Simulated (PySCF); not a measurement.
Geometry relaxation of CH$_{8}$Si$_{2}$

The run: geometry relaxation of CH$_{8}$Si$_{2}$. Method and program: PBE0-D3(BJ)/def2-SVPD geometry optimisation, gas phase (PySCF 2.14.0).

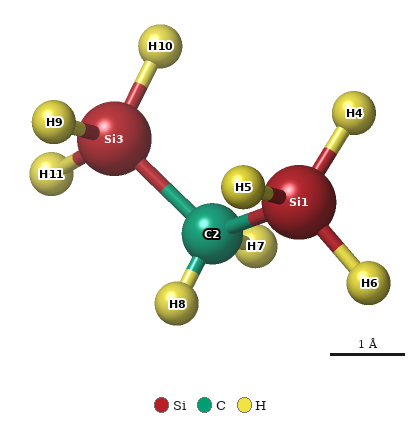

Fig. 1: The structure as given in the input (ball-and-stick view, seen at a tilt; atoms are numbered from 1 in the order of the input). Bond lengths as drawn: C–H 1.09 Å, C–Si 1.90 Å and H–Si 1.46 to 1.47 Å.

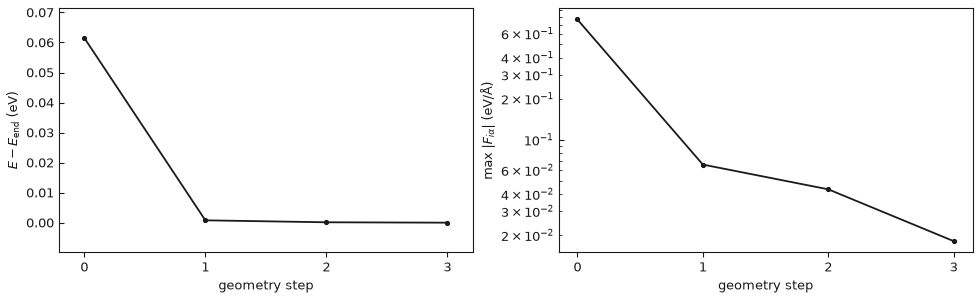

Fig. 2: Progress of the relaxation, step by step (steps are counted from 0).

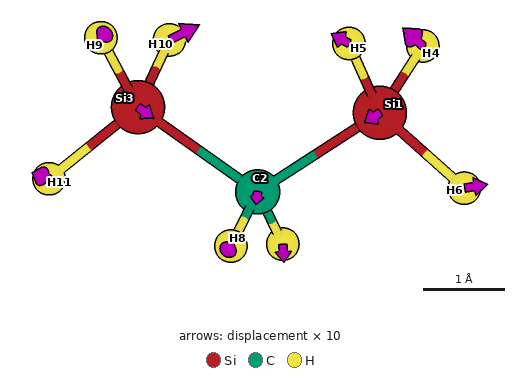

Fig. 3: The starting structure with the displacements as pink arrows, magnified 10 times (ball-and-stick view, seen at a tilt). The two geometries are laid on each other by the best rigid fit. The largest moves after the best rigid fit, 0.043 Å, are those of H4 and H10. Largest moves by element: H 0.043 Å, Si 0.026 Å, C 0.018 Å. Among the contacts that change: Si1–H4 1.464 → 1.494 Å, Si1–H6 1.467 → 1.494 Å, C2–Si3 1.899 → 1.882 Å, C2–H7 1.091 → 1.103 Å. Over 3 geometry steps the energy falls by 0.062 eV. The largest force component goes from 0.76 to 0.018 eV/Å. (Atoms are counted from 1 in the order of the input.)

These pictures come from the run below.

## Input file
```
{"job": {"xc": "PBE0", "basis": "def2-SVPD", "d3": "d3bj", "grid": 2, "kind": "geom"}, "charge": 0, "multiplicity": 1}
Si    -0.817662    -1.220798     0.697771
C     -0.093028    -0.195112    -0.725999
Si     0.879752     1.351638    -0.210441
H      0.263832    -1.730833     1.543068
H     -1.719705    -0.392234     1.500408
H     -1.572425    -2.355212     0.153677
H      0.558656    -0.835316    -1.322230
H     -0.904487     0.106108    -1.390013
H      0.020597     2.245709     0.568251
H      2.040993     0.965696     0.594002
H      1.343476     2.060354    -1.408494
```

The first line tells a small driver script what to run in PySCF; the rest is the geometry in Å.

Run as:
```bash
OMP_NUM_THREADS=1 python <driver script> task.json out
```

## What the program printed
```
step   0  E = -621.39120322  max force = 0.014822
step   1  E = -621.39343473  max force = 0.001282
step   2  E = -621.39345887  max force = 0.000844
step   3  E = -621.39346350  max force = 0.000351
optimisation converged
```

## Trajectory as extended XYZ (Å, eV, eV/Å), 4 frames, from step=0 to step=3
```
11
Properties=species:S:1:pos:R:3:forces:R:3 step=0 energy=-16908.91590
Si   -0.8177   -1.2208    0.6978    0.3216   0.4509  -0.7622
C    -0.0930   -0.1951   -0.7260    0.0833   0.1722   0.6491
Si    0.8798    1.3516   -0.2104   -0.4646  -0.7459  -0.3431
H     0.2638   -1.7308    1.5431    0.3974  -0.1908   0.3674
H    -1.7197   -0.3922    1.5004   -0.3385   0.3045   0.3490
H    -1.5724   -2.3552    0.1537   -0.2808  -0.4262  -0.1485
H     0.5587   -0.8353   -1.3222    0.2871  -0.2529  -0.1795
H    -0.9045    0.1061   -1.3900   -0.3376   0.1535  -0.1992
H     0.0206    2.2457    0.5683   -0.3074   0.3613   0.3283
H     2.0410    0.9657    0.5940    0.4454  -0.1194   0.3376
H     1.3435    2.0604   -1.4085    0.1940   0.2930  -0.3990
11
Properties=species:S:1:pos:R:3:forces:R:3 step=1 energy=-16908.97662
Si   -0.8035   -1.2074    0.6883   -0.0128  -0.0088   0.0277
C    -0.0952   -0.1911   -0.7305    0.0005  -0.0189  -0.0659
Si    0.8767    1.3377   -0.2150    0.0097   0.0243   0.0182
H     0.2937   -1.7174    1.5676   -0.0028   0.0173  -0.0261
H    -1.7191   -0.3708    1.5246    0.0153  -0.0012  -0.0249
H    -1.5766   -2.3795    0.1718    0.0162   0.0211   0.0000
H     0.5606   -0.8396   -1.3384   -0.0163   0.0234   0.0396
H    -0.9229    0.1208   -1.3920    0.0237  -0.0004   0.0477
H     0.0148    2.2573    0.5904    0.0016  -0.0233  -0.0152
H     2.0554    0.9519    0.6211   -0.0237  -0.0125  -0.0141
H     1.3728    2.0853   -1.4121   -0.0112  -0.0210   0.0131
11
Properties=species:S:1:pos:R:3:forces:R:3 step=2 energy=-16908.97728
Si   -0.8017   -1.2042    0.6875   -0.0041  -0.0048   0.0175
C    -0.0957   -0.1913   -0.7322   -0.0025  -0.0116  -0.0434
Si    0.8747    1.3348   -0.2132    0.0069   0.0120   0.0118
H     0.2999   -1.7083    1.5626    0.0039   0.0027  -0.0025
H    -1.7151   -0.3639    1.5200   -0.0009   0.0026  -0.0038
H    -1.5732   -2.3766    0.1734    0.0013  -0.0006   0.0005
H     0.5602   -0.8392   -1.3380    0.0015   0.0017   0.0086
H    -0.9235    0.1216   -1.3908   -0.0026   0.0058   0.0123
H     0.0098    2.2502    0.5916   -0.0031  -0.0019  -0.0017
H     2.0492    0.9422    0.6233   -0.0015  -0.0048   0.0006
H     1.3723    2.0819   -1.4083    0.0011  -0.0012   0.0001
11
Properties=species:S:1:pos:R:3:forces:R:3 step=3 energy=-16908.97741
Si   -0.8008   -1.2027    0.6872    0.0030   0.0018   0.0050
C    -0.0967   -0.1916   -0.7352   -0.0030  -0.0045  -0.0181
Si    0.8739    1.3334   -0.2122    0.0013  -0.0007   0.0056
H     0.3038   -1.7027    1.5605    0.0014  -0.0004   0.0028
H    -1.7135   -0.3601    1.5178   -0.0029   0.0007   0.0009
H    -1.5716   -2.3769    0.1766   -0.0008  -0.0034   0.0012
H     0.5595   -0.8395   -1.3400    0.0028  -0.0024  -0.0018
H    -0.9251    0.1224   -1.3919   -0.0052   0.0043   0.0019
H     0.0070    2.2466    0.5924   -0.0014   0.0025   0.0004
H     2.0457    0.9363    0.6256    0.0018  -0.0001   0.0027
H     1.3743    2.0820   -1.4050    0.0030   0.0023  -0.0006
```

## Summary

| quantity | value |
| --- | --- |
| outcome | converged |
| total energy | −621.393464 hartree |
| dipole moment | 0.85 D |
| point group | C2v |
| hardware | 1 CPU thread, shared host |
| wall time | 44 s |
| peak memory | 0.58 GiB |

Hardware: one thread of Arm Neoverse N1. The machine was shared with other jobs.
